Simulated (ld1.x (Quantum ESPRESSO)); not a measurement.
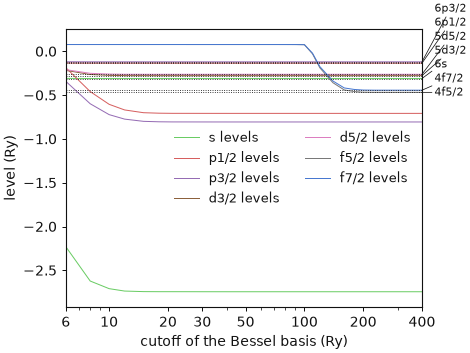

The pseudo-atom Hamiltonian at the reference potential is diagonalised in spherical Bessel functions (20 bohr box) up to the cutoff. Curves: the lowest levels of each channel that holds a bound state. Dotted lines: the all-electron valence levels.

- Ghost states: below the valence levels: s at -37.3 eV, p3/2 at -11.0 eV, p1/2 at -9.6 eV. A ghost is a state of the pseudo-atom that lies below a valence level of its channel, or is bound in a channel without one, and matches no all-electron valence level; bound levels above the valence ones can be real empty states. In Ry: s -2.74, p3/2 -0.81, p1/2 -0.71.
- All-electron valence levels: 6s: -0.31 Ry; 6p1/2: -0.13 Ry; 6p3/2: -0.12 Ry; 5d3/2: -0.28 Ry; 5d5/2: -0.26 Ry; 4f5/2: -0.47 Ry; 4f7/2: -0.44 Ry.
- Onset of the ghost: the lowest s curve lies clearly below the lowest valence level of its channel already at the lowest cutoff, 6 Ry, and ends at -2.74 Ry.

**Run report: Ce, pseudopotential generation (part 1 of 2)**

System: cerium (Ce, Z = 58), core [Xe], reference valence 4f1 5d1 6s1.5 6p0.5, valence charge 4.
Method: TM potential, LDA (PZ), fully relativistic, made with ld1.x (Quantum ESPRESSO) 7.5.

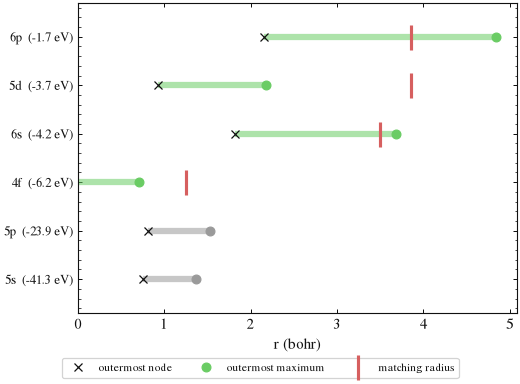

Outer shells of the all-electron reference atom: each bar runs from the outermost node (or the nucleus) to the outermost maximum of u(r); the tick is the radius chosen for the pseudo-wave. Shells without a tick have no pseudo-wave of their own. Levels, nodes and maxima are from ld1.x, scalar-relativistic.

- Radii against the shells: 4f: 1.25 bohr, outside the maximum; 6s: 3.50 bohr, between node and maximum; 5d: 3.85 bohr, outside the maximum; 6p: 3.85 bohr, between node and maximum.

These pictures come from the run below.

### The input
```
 &input
   title='Ce', zed=58., rel=2, dft='PZ', iswitch=3,
   config='[Xe] 4f1 5d1 6s1.5 6p0.5', rel_dist='average',
   nld=7, rlderiv=4.20, eminld=-2.0, emaxld=5.0, deld=0.02
 /
 &inputp
   pseudotype=2, tm=.true., lloc=-2, rcloc=1.95,
   nlcc=.true., new_core_ps=.true., rcore=1.25,
   file_pseudopw='Ce.UPF', file_wfcaegen='ae.wfc', file_wfcncgen='nc.wfc', file_beta='beta', file_chi='chi'
 /
4
6S  1  0   1.50   0.00  3.50  3.50  0.0
6P  2  1   0.50   0.00  3.85  3.85  0.0
5D  3  2   1.00   0.00  3.85  3.85  0.0
4F  4  3   1.00   0.00  1.25  1.25  0.0
 &test
   configts(1)='4f1 5d1 6s1.5 6p0.5'
 /
```

### Input of the test run
```
 &input
   title='Ce', zed=58., rel=2, dft='PZ', iswitch=2,
   config='[Xe] 4f1 5d1 6s1.5 6p0.5', rel_dist='average'
 /
 &test
   file_pseudo='Ce.UPF', nconf=8,
   configts(1)='4f1 5d1 6s1.5 6p0.5',
   configts(2)='4f1 5d1 6s2 6p0',
   configts(3)='4f1 5d1 6s1 6p0',
   configts(4)='4f1 5d1 6s0 6p0',
   configts(5)='4f1 5d1 6s0 6p1',
   configts(6)='4f2 5d0 6s2 6p0',
   configts(7)='4f1 5d1 6s0 6p2',
   configts(8)='4f1 5d1 6s1 6p1'
 /
```

Launched with:
```bash
ld1.x < Ce.in > Ce.out
```

### Log
```
     Program LD1 v.7.5
     --------------------------- All-electron run ----------------------------

     Ce
     dirac relativistic calculation

     atomic number is 58.00
     dft =PZ   lsd =0 sic =0 latt =0  beta=0.20 tr2=1.0E-14
     Exchange-correlation= PZ
                           (   1   1   0   0   0   0   0)
     mesh =1255 r(mesh) = 100.94310 a.u. xmin = -7.00 dx = 0.01250
     1 Ry =  13.60569312 eV, c = 137.03599908

     n l j   nl                  e(Ry)          e(Ha)          e(eV)
     Spin orbit split results
     1 0 0.5 1S 1( 2.00)     -2954.3005     -1477.1503    -40195.3065
     2 0 0.5 2S 1( 2.00)      -472.9476      -236.4738     -6434.7805
     2 1 0.5 2P 1( 2.00)      -446.7218      -223.3609     -6077.9594
     2 1 1.5 2P 1( 4.00)      -413.9387      -206.9694     -5631.9235
     3 0 0.5 3S 1( 2.00)      -101.8422       -50.9211     -1385.6334
     3 1 0.5 3P 1( 2.00)       -90.7153       -45.3577     -1234.2448
     3 1 1.5 3P 1( 4.00)       -84.2764       -42.1382     -1146.6389
     4 0 0.5 4S 1( 2.00)       -20.6132       -10.3066      -280.4569
     4 1 0.5 4P 1( 2.00)       -16.4814        -8.2407      -224.2406
     4 1 1.5 4P 1( 4.00)       -15.0883        -7.5441      -205.2865
     3 2 1.5 3D 1( 4.00)       -64.7526       -32.3763      -881.0037
     3 2 2.5 3D 1( 6.00)       -63.3684       -31.6842      -862.1704
     5 0 0.5 5S 1( 2.00)        -3.0317        -1.5159       -41.2487
     5 1 0.5 5P 1( 2.00)        -1.8972        -0.9486       -25.8131
     5 1 1.5 5P 1( 4.00)        -1.6911        -0.8456       -23.0092
     4 2 1.5 4D 1( 4.00)        -8.2941        -4.1471      -112.8471
     4 2 2.5 4D 1( 6.00)        -8.0502        -4.0251      -109.5286
     4 3 2.5 4F 1( 0.43)        -0.4684        -0.2342        -6.3724
     4 3 3.5 4F 1( 0.57)        -0.4438        -0.2219        -6.0380
     5 2 1.5 5D 1( 0.40)        -0.2775        -0.1388        -3.7757
     5 2 2.5 5D 1( 0.60)        -0.2621        -0.1311        -3.5661
     6 0 0.5 6S 1( 1.50)        -0.3103        -0.1552        -4.2225
     6 1 0.5 6P 1( 0.17)        -0.1348        -0.0674        -1.8346
     6 1 1.5 6P 1( 0.33)        -0.1200        -0.0600        -1.6326
     Averaged results
     1 0     1S 1( 2.00)     -2954.3005     -1477.1503    -40195.3065
     2 0     2S 1( 2.00)      -472.9476      -236.4738     -6434.7805
     2 1     2P 1( 6.00)      -424.8664      -212.4332     -5780.6021
     3 0     3S 1( 2.00)      -101.8422       -50.9211     -1385.6334
     3 1     3P 1( 6.00)       -86.4227       -43.2114     -1175.8409
     4 0     4S 1( 2.00)       -20.6132       -10.3066      -280.4569
     4 1     4P 1( 6.00)       -15.5526        -7.7763      -211.6045
     3 2     3D 1(10.00)       -63.9220       -31.9610      -869.7038
     5 0     5S 1( 2.00)        -3.0317        -1.5159       -41.2487
     5 1     5P 1( 6.00)        -1.7598        -0.8799       -23.9438
     4 2     4D 1(10.00)        -8.1478        -4.0739      -110.8560
     4 3     4F 1( 1.00)        -0.4543        -0.2272        -6.1813
     5 2     5D 1( 1.00)        -0.2683        -0.1341        -3.6499
     6 0     6S 1( 1.50)        -0.3103        -0.1552        -4.2225
     6 1     6P 1( 0.50)        -0.1249        -0.0625        -1.6999

     final scf error:  3.6E-15 reached in  22 iterations

     Etot =  -17717.123819 Ry,   -8858.561909 Ha, -241053.749702 eV

     Ekin =   19004.795043 Ry,    9502.397521 Ha,  258573.409217 eV
     Encl =  -43166.142047 Ry,  -21583.071023 Ha, -587305.281990 eV
     Eh   =    6850.982992 Ry,    3425.491496 Ha,   93212.372182 eV
     Exc  =    -406.759807 Ry,    -203.379904 Ha,   -5534.249111 eV

     normalization and overlap integrals

     s(1S/1S) =  1.000000  <r> =   0.0246  <r2> =    0.0008  r(max) =   0.0158
     s(2S/2S) =  1.000000  <r> =   0.1048  <r2> =    0.0130  r(max) =   0.0887
     s(2P/2P) =  1.000000  <r> =   0.0880  <r2> =    0.0095  r(max) =   0.0682
     s(2P/2P) =  1.000000  <r> =   0.0942  <r2> =    0.0108  r(max) =   0.0735
     s(3S/3S) =  1.000000  <r> =   0.2787  <r2> =    0.0889  r(max) =   0.2565
     s(3P/3P) =  1.000000  <r> =   0.2683  <r2> =    0.0837  r(max) =   0.2410
     s(3P/3P) =  1.000000  <r> =   0.2805  <r2> =    0.0912  r(max) =   0.2534
     s(4S/4S) =  1.000000  <r> =   0.6376  <r2> =    0.4591  r(max) =   0.5928
     s(4P/4P) =  1.000000  <r> =   0.6563  <r2> =    0.4902  r(max) =   0.6002
     s(4P/4P) =  1.000000  <r> =   0.6839  <r2> =    0.5320  r(max) =   0.6310
     s(3D/3D) =  1.000000  <r> =   0.2515  <r2> =    0.0747  r(max) =   0.2023
     s(3D/3D) =  1.000000  <r> =   0.2553  <r2> =    0.0768  r(max) =   0.2074
     s(5S/5S) =  1.000000  <r> =   1.5153  <r2> =    2.5812  r(max) =   1.3697
     s(5P/5P) =  1.000000  <r> =   1.7016  <r2> =    3.2834  r(max) =   1.4949
     s(5P/5P) =  1.000000  <r> =   1.7859  <r2> =    3.6190  r(max) =   1.5715
     s(4D/4D) =  1.000000  <r> =   0.7392  <r2> =    0.6341  r(max) =   0.6470
     s(4D/4D) =  1.000000  <r> =   0.7490  <r2> =    0.6509  r(max) =   0.6551
     s(4F/4F) =  1.000000  <r> =   1.0938  <r2> =    1.5866  r(max) =   0.7061
     s(4F/4F) =  1.000000  <r> =   1.1061  <r2> =    1.6268  r(max) =   0.7150
     s(5D/5D) =  1.000000  <r> =   2.8613  <r2> =    9.8377  r(max) =   2.1480
     s(5D/5D) =  1.000000  <r> =   2.9279  <r2> =   10.3150  r(max) =   2.2024
     s(6S/6S) =  1.000000  <r> =   4.2603  <r2> =   20.5506  r(max) =   3.6769
     s(6P/6P) =  1.000000  <r> =   5.5659  <r2> =   35.4117  r(max) =   4.6625
     s(6P/6P) =  1.000000  <r> =   5.8551  <r2> =   39.1639  r(max) =   4.9016

     ------------------------ End of All-electron run ------------------------

     --------------------- Generating NC pseudopotential ---------------------

      Generating local potential from pseudized AE potential:
      Matching radius rcloc =   1.9500
      Enforcing V''(0)=0 (lloc=-2)

      Local pseudo, rcloc= 1.944 Estimated cut-off energy=     8.37 Ry

      Computing core charge for nlcc:

       r > 1.25 : true rho core
      Core charge pseudized with two Bessel functions
      Integrated core pseudo-charge :  18.24

     Fully relativistic calculation: |psi|^2

     Wfc 6S LC norm =  0.99997230 SC norm =  0.00002653 missing  0.00000117

     Wfc 6P LC norm =  0.99998441 SC norm =  0.00001547 missing  0.00000012

     Wfc 6P LC norm =  0.99998589 SC norm =  0.00001219 missing  0.00000192

     Wfc 5D LC norm =  0.99993687 SC norm =  0.00006311 missing  0.00000002

     Wfc 5D LC norm =  0.99993963 SC norm =  0.00005923 missing  0.00000114

     Wfc 4F LC norm =  0.99965636 SC norm =  0.00034364 missing  0.00000000

     Wfc 4F LC norm =  0.99966153 SC norm =  0.00033843 missing  0.00000003

      Wfc   6S  rcut= 3.542  Using Troullier-Martins method

      Wfc   6P  rcut= 3.817  Using Troullier-Martins method

      Wfc   6P  rcut= 3.817  Using Troullier-Martins method

      Wfc   5D  rcut= 3.817  Using Troullier-Martins method

      Wfc   5D  rcut= 3.817  Using Troullier-Martins method

      Wfc   4F  rcut= 1.239  Using Troullier-Martins method

      Wfc   4F  rcut= 1.239  Using Troullier-Martins method

     ------------------- End of pseudopotential generation -------------------

     --------------------------- All-electron run ----------------------------

     Ce
     dirac relativistic calculation

     atomic number is 58.00
     dft =PZ   lsd =0 sic =0 latt =0  beta=0.20 tr2=1.0E-14
     Exchange-correlation= PZ
                           (   1   1   0   0   0   0   0)
     mesh =1255 r(mesh) = 100.94310 a.u. xmin = -7.00 dx = 0.01250
     1 Ry =  13.60569312 eV, c = 137.03599908

     n l j   nl                  e(Ry)          e(Ha)          e(eV)
     Spin orbit split results
     1 0 0.5 1S 1( 2.00)     -2954.3005     -1477.1503    -40195.3065
     2 0 0.5 2S 1( 2.00)      -472.9476      -236.4738     -6434.7805
     2 1 0.5 2P 1( 2.00)      -446.7218      -223.3609     -6077.9594
     2 1 1.5 2P 1( 4.00)      -413.9387      -206.9694     -5631.9235
     3 0 0.5 3S 1( 2.00)      -101.8422       -50.9211     -1385.6334
     3 1 0.5 3P 1( 2.00)       -90.7153       -45.3577     -1234.2448
     3 1 1.5 3P 1( 4.00)       -84.2764       -42.1382     -1146.6389
     4 0 0.5 4S 1( 2.00)       -20.6132       -10.3066      -280.4569
     4 1 0.5 4P 1( 2.00)       -16.4814        -8.2407      -224.2406
     4 1 1.5 4P 1( 4.00)       -15.0883        -7.5441      -205.2865
     3 2 1.5 3D 1( 4.00)       -64.7526       -32.3763      -881.0037
     3 2 2.5 3D 1( 6.00)       -63.3684       -31.6842      -862.1704
     5 0 0.5 5S 1( 2.00)        -3.0317        -1.5159       -41.2487
     5 1 0.5 5P 1( 2.00)        -1.8972        -0.9486       -25.8131
     5 1 1.5 5P 1( 4.00)        -1.6911        -0.8456       -23.0092
     4 2 1.5 4D 1( 4.00)        -8.2941        -4.1471      -112.8471
     4 2 2.5 4D 1( 6.00)        -8.0502        -4.0251      -109.5286
     4 3 2.5 4F 1( 0.43)        -0.4684        -0.2342        -6.3724
     4 3 3.5 4F 1( 0.57)        -0.4438        -0.2219        -6.0380
     5 2 1.5 5D 1( 0.40)        -0.2775        -0.1388        -3.7757
     5 2 2.5 5D 1( 0.60)        -0.2621        -0.1311        -3.5661
     6 0 0.5 6S 1( 1.50)        -0.3103        -0.1552        -4.2225
     6 1 0.5 6P 1( 0.17)        -0.1348        -0.0674        -1.8346
     6 1 1.5 6P 1( 0.33)        -0.1200        -0.0600        -1.6326
     Averaged results
     1 0     1S 1( 2.00)     -2954.3005     -1477.1503    -40195.3065
     2 0     2S 1( 2.00)      -472.9476      -236.4738     -6434.7805
     2 1     2P 1( 6.00)      -424.8664      -212.4332     -5780.6021
     3 0     3S 1( 2.00)      -101.8422       -50.9211     -1385.6334
     3 1     3P 1( 6.00)       -86.4227       -43.2114     -1175.8409
     4 0     4S 1( 2.00)       -20.6132       -10.3066      -280.4569
     4 1     4P 1( 6.00)       -15.5526        -7.7763      -211.6045
     3 2     3D 1(10.00)       -63.9220       -31.9610      -869.7038
     5 0     5S 1( 2.00)        -3.0317        -1.5159       -41.2487
     5 1     5P 1( 6.00)        -1.7598        -0.8799       -23.9438
     4 2     4D 1(10.00)        -8.1478        -4.0739      -110.8560
     4 3     4F 1( 1.00)        -0.4543        -0.2272        -6.1813
     5 2     5D 1( 1.00)        -0.2683        -0.1341        -3.6499
     6 0     6S 1( 1.50)        -0.3103        -0.1552        -4.2225
     6 1     6P 1( 0.50)        -0.1249        -0.0625        -1.6999

     final scf error:  3.6E-15 reached in  22 iterations

     Etot =  -17717.123819 Ry,   -8858.561909 Ha, -241053.749702 eV

     Ekin =   19004.795043 Ry,    9502.397521 Ha,  258573.409217 eV
     Encl =  -43166.142047 Ry,  -21583.071023 Ha, -587305.281990 eV
     Eh   =    6850.982992 Ry,    3425.491496 Ha,   93212.372182 eV
     Exc  =    -406.759807 Ry,    -203.379904 Ha,   -5534.249111 eV

     normalization and overlap integrals

     s(1S/1S) =  1.000000  <r> =   0.0246  <r2> =    0.0008  r(max) =   0.0158
     s(2S/2S) =  1.000000  <r> =   0.1048  <r2> =    0.0130  r(max) =   0.0887
     s(2P/2P) =  1.000000  <r> =   0.0880  <r2> =    0.0095  r(max) =   0.0682
     s(2P/2P) =  1.000000  <r> =   0.0942  <r2> =    0.0108  r(max) =   0.0735
     s(3S/3S) =  1.000000  <r> =   0.2787  <r2> =    0.0889  r(max) =   0.2565
     s(3P/3P) =  1.000000  <r> =   0.2683  <r2> =    0.0837  r(max) =   0.2410
     s(3P/3P) =  1.000000  <r> =   0.2805  <r2> =    0.0912  r(max) =   0.2534
     s(4S/4S) =  1.000000  <r> =   0.6376  <r2> =    0.4591  r(max) =   0.5928
     s(4P/4P) =  1.000000  <r> =   0.6563  <r2> =    0.4902  r(max) =   0.6002
     s(4P/4P) =  1.000000  <r> =   0.6839  <r2> =    0.5320  r(max) =   0.6310
     s(3D/3D) =  1.000000  <r> =   0.2515  <r2> =    0.0747  r(max) =   0.2023
     s(3D/3D) =  1.000000  <r> =   0.2553  <r2> =    0.0768  r(max) =   0.2074
     s(5S/5S) =  1.000000  <r> =   1.5153  <r2> =    2.5812  r(max) =   1.3697
     s(5P/5P) =  1.000000  <r> =   1.7016  <r2> =    3.2834  r(max) =   1.4949
     s(5P/5P) =  1.000000  <r> =   1.7859  <r2> =    3.6190  r(max) =   1.5715
     s(4D/4D) =  1.000000  <r> =   0.7392  <r2> =    0.6341  r(max) =   0.6470
     s(4D/4D) =  1.000000  <r> =   0.7490  <r2> =    0.6509  r(max) =   0.6551
     s(4F/4F) =  1.000000  <r> =   1.0938  <r2> =    1.5866  r(max) =   0.7061
     s(4F/4F) =  1.000000  <r> =   1.1061  <r2> =    1.6268  r(max) =   0.7150
     s(5D/5D) =  1.000000  <r> =   2.8613  <r2> =    9.8377  r(max) =   2.1480
     s(5D/5D) =  1.000000  <r> =   2.9279  <r2> =   10.3150  r(max) =   2.2024
     s(6S/6S) =  1.000000  <r> =   4.2603  <r2> =   20.5506  r(max) =   3.6769
     s(6P/6P) =  1.000000  <r> =   5.5659  <r2> =   35.4117  r(max) =   4.6625
     s(6P/6P) =  1.000000  <r> =   5.8551  <r2> =   39.1639  r(max) =   4.9016

     ------------------------ End of All-electron run ------------------------

     Computing logarithmic derivative in   4.19262
     Computing logarithmic derivative in   4.19262
     Computing the partial wave expansion
     R is outside the sphere for l=    0 j= 0.50
     R is outside the sphere for l=    1 j= 0.50
     R is outside the sphere for l=    1 j= 1.50
     R is outside the sphere for l=    2 j= 1.50
     R is outside the sphere for l=    2 j= 2.50
     R is outside the sphere for l=    3 j= 2.50
     R is outside the sphere for l=    3 j= 3.50

     ---------------------- Testing the pseudopotential ----------------------

     Ce
     dirac relativistic calculation

     atomic number is 58.00   valence charge is  4.00
     dft =PZ   lsd =0 sic =0 latt =0  beta=0.20 tr2=1.0E-14
     mesh =1255 r(mesh) = 100.94310 xmin = -7.00 dx = 0.01250

     n l  j  nl             e AE (Ry)       e PS (Ry)    De AE-PS (Ry)
     4 3 2.5 4F   1( 0.43)       -0.46836       -0.46825       -0.00011
     4 3 3.5 4F   1( 0.57)       -0.44378       -0.44380        0.00002
     3 2 1.5 5D   1( 0.40)       -0.27751       -0.27751       -0.00000
     3 2 2.5 5D   1( 0.60)       -0.26210       -0.26210        0.00000
     1 0 0.5 6S   1( 1.50)       -0.31035       -0.31035        0.00000
     2 1 0.5 6P   1( 0.17)       -0.13484       -0.13484       -0.00000
     2 1 1.5 6P   1( 0.33)       -0.11999       -0.11999        0.00000

     eps = 8.7E-15  iter =  8

     Etot =  -17717.123819 Ry,   -8858.561909 Ha, -241053.749702 eV
     Etotps =   -33.803120 Ry,     -16.901560 Ha,    -459.914871 eV

     Ekin =      23.233408 Ry,      11.616704 Ha,     316.106621 eV
     Encl =     -14.727151 Ry,      -7.363576 Ha,    -200.373101 eV
     Ehrt =       4.611030 Ry,       2.305515 Ha,      62.736258 eV
     Ecxc =     -31.616440 Ry,     -15.808220 Ha,    -430.163580 eV
     (Ecc =     -28.123680 Ry,     -14.061840 Ha,    -382.642154 eV)
     Epseu=     -15.303966 Ry,      -7.651983 Ha,    -208.221070 eV

     ---------------------- End of pseudopotential test ----------------------
```

### Output of the test run (extracts)
```
     ---------------------- Testing the pseudopotential ----------------------

     Ce
     dirac relativistic calculation

     atomic number is 58.00   valence charge is  4.00
     dft =PZ   lsd =0 sic =0 latt =0  beta=0.20 tr2=1.0E-14
     mesh =1255 r(mesh) = 100.94310 xmin = -7.00 dx = 0.01250

     n l  j  nl             e AE (Ry)       e PS (Ry)    De AE-PS (Ry)
     4 3 2.5 4F   1( 0.43)       -0.46836       -0.46825       -0.00011
     4 3 3.5 4F   1( 0.57)       -0.44378       -0.44380        0.00002
     3 2 1.5 5D   1( 0.40)       -0.27751       -0.27751       -0.00000
     3 2 2.5 5D   1( 0.60)       -0.26210       -0.26210        0.00000
     1 0 0.5 6S   1( 1.50)       -0.31035       -0.31035        0.00000
     2 1 0.5 6P   1( 0.17)       -0.13484       -0.13484       -0.00000
     2 1 1.5 6P   1( 0.33)       -0.11999       -0.11999       -0.00000

     eps = 5.3E-15  iter =  9

     Etot =  -17717.123819 Ry,   -8858.561909 Ha, -241053.749702 eV
     Etotps =   -33.803120 Ry,     -16.901560 Ha,    -459.914874 eV

     Ekin =      23.233408 Ry,      11.616704 Ha,     316.106617 eV
     Encl =     -14.727152 Ry,      -7.363576 Ha,    -200.373108 eV
     Ehrt =       4.611030 Ry,       2.305515 Ha,      62.736260 eV
     Ecxc =     -31.616440 Ry,     -15.808220 Ha,    -430.163581 eV
     (Ecc =     -28.123680 Ry,     -14.061840 Ha,    -382.642154 eV)
     Epseu=     -15.303966 Ry,      -7.651983 Ha,    -208.221063 eV

     ---------------------- End of pseudopotential test ----------------------

     ---------------------- Testing the pseudopotential ----------------------

     Ce
     dirac relativistic calculation

     atomic number is 58.00   valence charge is  4.00
     dft =PZ   lsd =0 sic =0 latt =0  beta=0.20 tr2=1.0E-14
     mesh =1255 r(mesh) = 100.94310 xmin = -7.00 dx = 0.01250

     n l  j  nl             e AE (Ry)       e PS (Ry)    De AE-PS (Ry)
     4 3 2.5 4F   1( 0.43)       -0.42596       -0.42512       -0.00084
     4 3 3.5 4F   1( 0.57)       -0.40141       -0.40069       -0.00071
     3 2 1.5 5D   1( 0.40)       -0.24292       -0.24234       -0.00058
     3 2 2.5 5D   1( 0.60)       -0.22798       -0.22742       -0.00056
     1 0 0.5 6S   1( 2.00)       -0.28556       -0.28548       -0.00008
     2 1 0.5 6P   1( 0.00)       -0.11388       -0.11400        0.00011
     2 1 1.5 6P   1( 0.00)       -0.09956       -0.09970        0.00014

     eps = 6.7E-15  iter = 11

     Etot =  -17717.215407 Ry,   -8858.607704 Ha, -241054.995828 eV
     Etotps =   -33.894649 Ry,     -16.947325 Ha,    -461.160197 eV
     dEtot_ae =      -0.091589 Ry
     dEtot_ps =      -0.091530 Ry,   Delta E=      -0.000059 Ry

     Ekin =      23.164209 Ry,      11.582105 Ha,     315.165123 eV
     Encl =     -14.901078 Ry,      -7.450539 Ha,    -202.739492 eV
     Ehrt =       4.745277 Ry,       2.372639 Ha,      64.562786 eV
     Ecxc =     -31.661053 Ry,     -15.830526 Ha,    -430.770566 eV
     (Ecc =     -28.123680 Ry,     -14.061840 Ha,    -382.642154 eV)
     Epseu=     -15.242005 Ry,      -7.621003 Ha,    -207.378047 eV

     ---------------------- End of pseudopotential test ----------------------
```

(Continued in part 2.) Outcome of the run: generated, with a ghost state.

Run time: the calculation behind this took 5.9 s (wall time) on one thread (processor not recorded).
